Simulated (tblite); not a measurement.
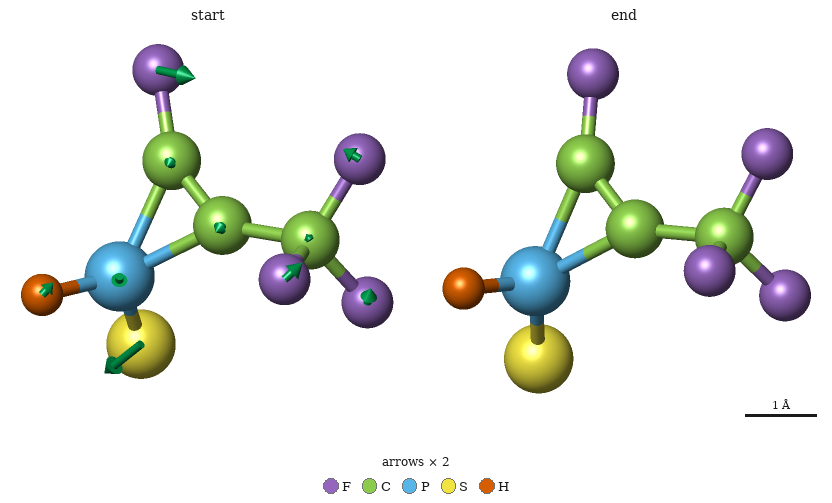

The structure of C3HF4PS before (left) and after (right) a relaxation, at one scale. The green arrows give the displacements, 2 times their true length.

A ball-and-stick model, seen at a tilt.

These are results of GFN2-xTB geometry optimisation, gas phase in tblite 0.8.0, not measurements. 

What changed between the two?

Answer. The energy falls by 43.8 kcal/mol in 47 geometry steps. The atom that moves furthest after the best rigid fit is the S atom (0.45 Å). Largest moves by element: S 0.45 Å, F 0.34 Å, P 0.13 Å, H 0.12 Å, C 0.09 Å. Among the contacts that change: P–S 1.710 → 1.914 Å, C–F 1.373 → 1.308 Å, C–P 1.790 → 1.842 Å, C–F 1.394 → 1.341 Å. Among the angles between lasting bonds that change: C–P–S 114.6° → 128.1°, F–C–C 150.8° → 137.4°, C–P–H 117.7° → 105.0°. Cost: 0.47 s on 1 thread of Arm Neoverse N1, on a shared host.
